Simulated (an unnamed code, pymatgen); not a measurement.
## From a powder pattern to the unit cell

The list is the powder pattern of one crystalline phase, taken with neutrons of λ = 1.494 Å. It contains Os and Cu. Its calculated density is 19.55 g/cm³.

Calculated pattern (pymatgen): kinematic powder neutron diffraction, constant wavelength, bound coherent scattering lengths of natural elements, Lorentz factor 1/(sin² θ cos θ), nuclear scattering alone, no thermal factor. Listed are lines of intensity 1 or more between 5° and 150°.

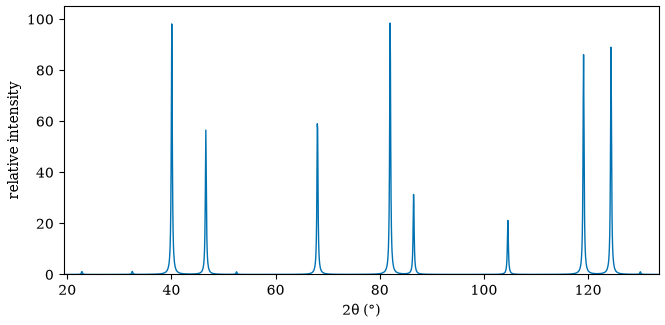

| 2θ (°) | I |
| --- | --- |
| 22.816 | 1.2 |
| 32.487 | 1.2 |
| 40.069 | 98.2 |
| 46.605 | 56.5 |
| 52.499 | 1.0 |
| 68.035 | 62.6 |
| 81.992 | 100.0 |
| 86.499 | 31.7 |
| 104.591 | 21.2 |
| 119.121 | 86.2 |
| 124.395 | 89.0 |
| 130.026 | 1.1 |

**Task.** Index the lines, give the cell and say what the absences tell of the space group.

Take 1/d² = (2 sin θ/λ)² for each line. The values are whole multiples N of one number, 0.070111 Å⁻², so the metric is cubic with N = h² + k² + l².

| 2θ (°) | 1/d² (Å⁻²) | N | hkl | a = d√N (Å) |
| --- | --- | --- | --- | --- |
| 22.816 | 0.07011 | 1 | 100 | 3.7767 |
| 32.487 | 0.14022 | 2 | 110 | 3.7767 |
| 40.069 | 0.21033 | 3 | 111 | 3.7767 |
| 46.605 | 0.28044 | 4 | 200 | 3.7767 |
| 52.499 | 0.35055 | 5 | 210 | 3.7767 |
| 68.035 | 0.56089 | 8 | 220 | 3.7767 |
| 81.992 | 0.77121 | 11 | 311 | 3.7767 |
| 86.499 | 0.84133 | 12 | 222 | 3.7767 |
| 104.591 | 1.12177 | 16 | 400 | 3.7767 |
| 119.121 | 1.33211 | 19 | 331 | 3.7767 |
| 124.395 | 1.40221 | 20 | 420 | 3.7767 |
| 130.026 | 1.47232 | 21 | 421 | 3.7767 |

Cell: a = 3.7767 Å; volume 53.9 Å³.

In the true structure no condition holds for general hkl: the lattice is primitive. The space group sets no further condition on zones or rows. Absences alone leave P23, Pm-3, P432, P-43m and Pm-3m; intensities must choose among them.

The cell's mass is ρV/1.6605 = 634 u, which 1 × CuOs3 (634.24 u each) matches.

The structure behind the pattern is CuOs3 in Pm-3m (no. 221):

```csv
site,atom,x,y,z
3c,Os,1/2,1/2,0
1a,Cu,0,0,0
```

A made-up structure: cell and coordinates come from a PBEsol relaxation of a made-up starting structure.

Run times and hardware (CuOs3), all on 4 threads of Arm Neoverse V2, shared host:

| program | run | level | atoms | k-mesh | cutoff | wall time |
| --- | --- | --- | --- | --- | --- | --- |
| pymatgen | neutron powder pattern | – | – | – | – | 1.3 s |
| unnamed code | cell relaxation | PBEsol, spin-polarised | 4 | 8×8×8 | 420 eV | 13 s |

[Logs are printed without paths, hosts, clocks, repeated set-up lines and the standing remarks that a program may print on its own settings, such as how far it seeks lower states.]

[A formula made up here can match a known compound.]
